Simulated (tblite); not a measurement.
Geometry relaxation of C6H12O

The run: geometry relaxation of C6H12O. Method and program: GFN2-xTB geometry optimisation, gas phase (tblite 0.8.0).

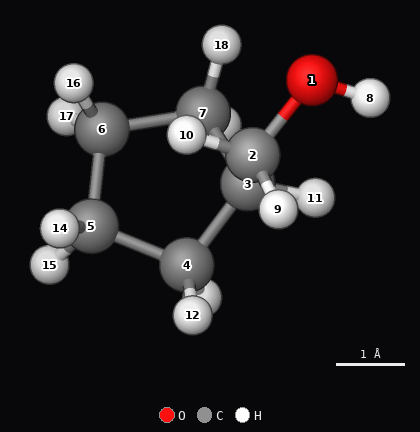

*The structure as given in the input (ball-and-stick view, seen at a tilt; atoms are numbered from 1 in the order of the input).*

Bond lengths as drawn: C–C 1.51 to 1.54 Å, C–H 1.08 to 1.11 Å, C–O 1.43 Å and H–O 0.97 Å.

Input
```
{"job": {"xc": "GFN2-xTB", "basis": "xTB", "kind": "relax"}, "charge": 0, "multiplicity": 1}
O      2.517100     0.557500     0.921900
C      1.554300    -0.417100     0.515800
C      0.660900     0.126900    -0.574300
C     -0.366400    -0.893700    -1.067400
C     -1.512800    -0.823800    -0.047600
C     -1.448400     0.575700     0.555600
C     -0.247200     1.271200    -0.094800
H      3.030200     0.809500     0.139700
H      2.114400    -1.302800     0.172200
H      0.989800    -0.720000     1.418700
H      1.274400     0.480400    -1.407900
H      0.042600    -1.915200    -1.135100
H     -0.740000    -0.615300    -2.042100
H     -1.382800    -1.579100     0.725800
H     -2.479900    -0.999600    -0.535200
H     -1.303800     0.502400     1.654700
H     -2.365800     1.142700     0.392100
H      0.249200     1.953600     0.595300
H     -0.595500     1.856000    -0.946400
```

The first line tells a small driver script what to run in tblite; the rest is the geometry in Å.

Run on 1 CPU thread, shared host.

Run as:
```bash
OMP_NUM_THREADS=1 python <driver script> task.json out
```

Log
```
step      E/eV     max force
  0    -626.85547    0.924
  1    -626.89223    0.360
  2    -626.89926    0.279
  3    -626.90697    0.218
  4    -626.91022    0.149
  5    -626.91301    0.137
  6    -626.91473    0.118
  7    -626.91619    0.085
  8    -626.91711    0.066
  9    -626.91772    0.050
 10    -626.91814    0.055
 11    -626.91855    0.052
 12    -626.91897    0.050
 13    -626.91934    0.052
 14    -626.91960    0.050
 15    -626.91982    0.042
 16    -626.92004    0.033
 17    -626.92004    0.033
 18    -626.92015    0.023
 19    -626.92027    0.024
 20    -626.92032    0.022
 21    -626.92044    0.025
 22    -626.92050    0.026
 23    -626.92056    0.019
 24    -626.92060    0.015
 25    -626.92065    0.015
 26    -626.92068    0.016
 27    -626.92071    0.016
 28    -626.92074    0.015
 29    -626.92076    0.013
 30    -626.92079    0.016
 31    -626.92082    0.016
 32    -626.92084    0.013
 33    -626.92087    0.015
 34    -626.92090    0.013
 35    -626.92092    0.010
 36    -626.92093    0.010
 37    -626.92094    0.010
 38    -626.92096    0.013
 39    -626.92098    0.012
 40    -626.92099    0.010
 41    -626.92101    0.010
 42    -626.92104    0.013
 43    -626.92107    0.018
 44    -626.92111    0.017
 45    -626.92116    0.018
 46    -626.92120    0.016
 47    -626.92124    0.015
 48    -626.92128    0.016
 49    -626.92130    0.010
 50    -626.92132    0.008
 51    -626.92133    0.007
 52    -626.92134    0.008
 53    -626.92135    0.005
 54    -626.92135    0.004
```

Trajectory as extended XYZ (Å, eV, eV/Å), 6 of the 12 frames kept, from step=0 to step=54
```
19
Properties=species:S:1:pos:R:3:forces:R:3 step=0 energy=-626.85547
O     2.5171    0.5575    0.9219   -0.2610  -0.2220  -0.0440
C     1.5543   -0.4171    0.5158    0.7170   0.0220   0.5820
C     0.6609    0.1269   -0.5743   -0.6690   0.2890  -0.4870
C    -0.3664   -0.8937   -1.0674    0.0700  -0.6420   0.3940
C    -1.5128   -0.8238   -0.0476   -0.2480  -0.2090  -0.2980
C    -1.4484    0.5757    0.5556    0.0730   0.2300   0.8620
C    -0.2472    1.2712   -0.0948   -0.0520  -0.0020   0.1930
H     3.0302    0.8095    0.1397   -0.1590  -0.0450   0.2170
H     2.1144   -1.3028    0.1722   -0.2290  -0.0440  -0.1190
H     0.9898   -0.7200    1.4187    0.2470   0.3760  -0.3790
H     1.2744    0.4804   -1.4079    0.1930  -0.0660   0.0010
H     0.0426   -1.9152   -1.1351   -0.0600   0.3600  -0.0090
H    -0.7400   -0.6153   -2.0421    0.0080   0.1360  -0.2980
H    -1.3828   -1.5791    0.7258   -0.0210  -0.0460  -0.0290
H    -2.4799   -0.9996   -0.5352    0.2090  -0.0580   0.1120
H    -1.3038    0.5024    1.6547   -0.0650   0.1100  -0.5660
H    -2.3658    1.1427    0.3921    0.0450  -0.0410  -0.0060
H     0.2492    1.9536    0.5953    0.0970  -0.1130  -0.0190
H    -0.5955    1.8560   -0.9464    0.1050  -0.0330  -0.1060
19
Properties=species:S:1:pos:R:3:forces:R:3 step=9 energy=-626.91772
O     2.5108    0.5447    0.9349    0.0310   0.0140   0.0360
C     1.5649   -0.4080    0.5106    0.0000   0.0310  -0.0180
C     0.6454    0.1326   -0.5896   -0.0180   0.0020  -0.0090
C    -0.3725   -0.9047   -1.0626   -0.0300  -0.0200  -0.0020
C    -1.5201   -0.8320   -0.0472    0.0040   0.0120   0.0180
C    -1.4482    0.5778    0.5717    0.0070  -0.0120  -0.0150
C    -0.2487    1.2692   -0.0904   -0.0170   0.0130   0.0050
H     3.0272    0.8284    0.1721   -0.0120   0.0070   0.0040
H     2.0757   -1.3111    0.1411   -0.0240  -0.0170   0.0390
H     0.9979   -0.6655    1.4067   -0.0190  -0.0120  -0.0450
H     1.2832    0.4676   -1.4163   -0.0160  -0.0020  -0.0100
H     0.0529   -1.9044   -1.1325    0.0120  -0.0260   0.0030
H    -0.7311   -0.6177   -2.0523   -0.0160  -0.0180  -0.0030
H    -1.3924   -1.5930    0.7231    0.0170   0.0110  -0.0070
H    -2.4814   -1.0145   -0.5277    0.0260   0.0170   0.0020
H    -1.3031    0.5155    1.6502    0.0110  -0.0150  -0.0170
H    -2.3667    1.1396    0.4000    0.0290  -0.0130  -0.0070
H     0.2793    1.9285    0.5964    0.0140  -0.0070   0.0100
H    -0.5828    1.8564   -0.9471   -0.0020   0.0360   0.0160
19
Properties=species:S:1:pos:R:3:forces:R:3 step=19 energy=-626.92027
O     2.5101    0.5415    0.9411   -0.0230   0.0030  -0.0050
C     1.5603   -0.4035    0.5061   -0.0090  -0.0040  -0.0050
C     0.6438    0.1351   -0.5990    0.0060  -0.0010  -0.0020
C    -0.3727   -0.9093   -1.0638    0.0130   0.0070  -0.0070
C    -1.5160   -0.8331   -0.0454    0.0060  -0.0030  -0.0050
C    -1.4429    0.5765    0.5703    0.0050   0.0040   0.0020
C    -0.2461    1.2719   -0.0912    0.0150  -0.0030  -0.0040
H     3.0234    0.8385    0.1811   -0.0120  -0.0090  -0.0020
H     2.0645   -1.3150    0.1484    0.0060   0.0080   0.0020
H     0.9812   -0.6575    1.3950   -0.0100   0.0000  -0.0080
H     1.2772    0.4676   -1.4298   -0.0020   0.0000   0.0040
H     0.0569   -1.9086   -1.1284    0.0030   0.0040   0.0060
H    -0.7369   -0.6315   -2.0538   -0.0020  -0.0080  -0.0080
H    -1.3866   -1.5932    0.7246    0.0040   0.0000   0.0060
H    -2.4773   -1.0125   -0.5251   -0.0050  -0.0060   0.0030
H    -1.2960    0.5121    1.6477    0.0030   0.0050   0.0090
H    -2.3612    1.1362    0.3982   -0.0040   0.0050   0.0040
H     0.2897    1.9190    0.6018    0.0020  -0.0040   0.0060
H    -0.5810    1.8750   -0.9366    0.0050   0.0030   0.0040
19
Properties=species:S:1:pos:R:3:forces:R:3 step=34 energy=-626.92090
O     2.4937    0.5462    0.9452    0.0040   0.0030   0.0050
C     1.5537   -0.4044    0.5031    0.0030   0.0020  -0.0010
C     0.6430    0.1344   -0.6056   -0.0040   0.0000  -0.0030
C    -0.3729   -0.9107   -1.0673   -0.0120  -0.0010   0.0040
C    -1.5122   -0.8331   -0.0444   -0.0060   0.0040   0.0090
C    -1.4386    0.5777    0.5698   -0.0010   0.0000   0.0020
C    -0.2413    1.2726   -0.0921   -0.0030   0.0000   0.0030
H     3.0117    0.8417    0.1881   -0.0010   0.0040   0.0020
H     2.0665   -1.3118    0.1483    0.0030  -0.0030  -0.0020
H     0.9682   -0.6620    1.3866   -0.0030  -0.0070  -0.0040
H     1.2770    0.4665   -1.4354    0.0070   0.0000  -0.0030
H     0.0589   -1.9095   -1.1261    0.0000   0.0020  -0.0060
H    -0.7402   -0.6399   -2.0582    0.0030   0.0010   0.0010
H    -1.3773   -1.5910    0.7272    0.0000   0.0010  -0.0010
H    -2.4764   -1.0154   -0.5174    0.0030  -0.0040  -0.0010
H    -1.2911    0.5142    1.6475   -0.0010   0.0040  -0.0010
H    -2.3572    1.1377    0.3984    0.0040  -0.0010  -0.0010
H     0.3000    1.9112    0.6046   -0.0010   0.0010   0.0010
H    -0.5754    1.8847   -0.9312    0.0050  -0.0080  -0.0030
19
Properties=species:S:1:pos:R:3:forces:R:3 step=44 energy=-626.92111
O     2.4857    0.5459    0.9540   -0.0020   0.0020   0.0070
C     1.5540   -0.4076    0.4998    0.0010   0.0010   0.0010
C     0.6440    0.1323   -0.6084   -0.0040  -0.0030  -0.0050
C    -0.3747   -0.9112   -1.0678   -0.0160  -0.0010   0.0060
C    -1.5102   -0.8334   -0.0406   -0.0110   0.0070   0.0110
C    -1.4367    0.5795    0.5690    0.0020   0.0060   0.0010
C    -0.2383    1.2716   -0.0938    0.0020   0.0000  -0.0030
H     3.0029    0.8558    0.2020   -0.0090  -0.0070   0.0000
H     2.0742   -1.3096    0.1423    0.0030   0.0000  -0.0040
H     0.9630   -0.6746    1.3769    0.0130  -0.0060   0.0080
H     1.2769    0.4623   -1.4398    0.0080   0.0060  -0.0020
H     0.0553   -1.9105   -1.1309    0.0000   0.0040  -0.0040
H    -0.7466   -0.6371   -2.0562    0.0070  -0.0020   0.0000
H    -1.3723   -1.5891    0.7326    0.0080   0.0020  -0.0010
H    -2.4756   -1.0189   -0.5096   -0.0020  -0.0010  -0.0040
H    -1.2907    0.5215    1.6473    0.0000  -0.0060  -0.0020
H    -2.3543    1.1403    0.3949    0.0010  -0.0070  -0.0070
H     0.3038    1.9088    0.6036    0.0010   0.0040  -0.0060
H    -0.5702    1.8832   -0.9340   -0.0030   0.0020   0.0030
19
Properties=species:S:1:pos:R:3:forces:R:3 step=54 energy=-626.92135
O     2.4740    0.5457    0.9656    0.0000  -0.0020  -0.0010
C     1.5545   -0.4129    0.4975    0.0000  -0.0010  -0.0010
C     0.6443    0.1293   -0.6102    0.0010  -0.0020   0.0000
C    -0.3783   -0.9109   -1.0683    0.0000  -0.0010   0.0010
C    -1.5087   -0.8325   -0.0359   -0.0010   0.0000   0.0010
C    -1.4350    0.5829    0.5675    0.0000   0.0030  -0.0010
C    -0.2351    1.2713   -0.0967    0.0030  -0.0010  -0.0020
H     2.9887    0.8691    0.2177    0.0000   0.0000   0.0010
H     2.0863   -1.3050    0.1317   -0.0020   0.0000  -0.0020
H     0.9651   -0.6967    1.3704    0.0010   0.0010  -0.0010
H     1.2784    0.4578   -1.4417    0.0000   0.0010   0.0020
H     0.0492   -1.9109   -1.1365    0.0010   0.0000   0.0010
H    -0.7529   -0.6332   -2.0546    0.0020   0.0000   0.0000
H    -1.3634   -1.5846    0.7394    0.0030  -0.0010   0.0000
H    -2.4760   -1.0230   -0.4992   -0.0020   0.0000  -0.0010
H    -1.2912    0.5288    1.6461   -0.0020   0.0010   0.0000
H    -2.3519    1.1425    0.3875   -0.0030   0.0010   0.0010
H     0.3090    1.9094    0.5984   -0.0020  -0.0010   0.0010
H    -0.5667    1.8821   -0.9377    0.0000   0.0010   0.0010
```

Key numbers

```csv
quantity,value
outcome,converged
total energy,−626.9214 eV
peak memory,0.18 GiB
```

The GFN2-xTB geometry optimisation behind this (19 atoms in its input) took 0.29 s (wall time) on one thread of Arm Neoverse V1. The machine was shared with other jobs.
